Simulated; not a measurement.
# Which axis? Three views of GaN

GaN (space group P6₃mc, No. 186), with a = 3.152 Å and c = 5.138 Å. This is the relaxed structure, by LDA.

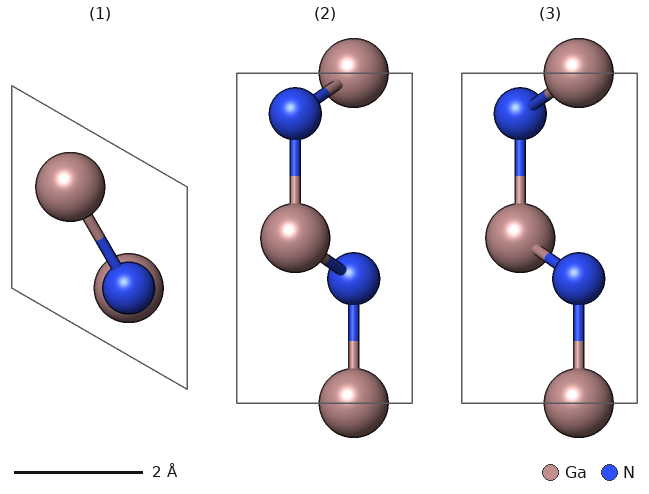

**Which panel looks down c?** Panel (1). Down c the outline of a hexagonal cell is a rhombus with angles of 60° and 120°, 3.15 Å on a side. The other two show rectangles of 2.73 by 5.14 Å, since a and b make an angle of 120° and so one of them is seen foreshortened.

Atoms that lie behind one another merge in such a view: the 5 balls drawn show at 5 places down a, 5 places down b and 2 places down c.

The structure was constructed for the calculation and doesn't come from an experiment.

Measured cost: 7.7 s on 8 threads of Arm Neoverse N1, shared host (cell relaxation, LDA, GaN, 8 atoms, k-mesh 8×5×5, cutoff 420 eV).
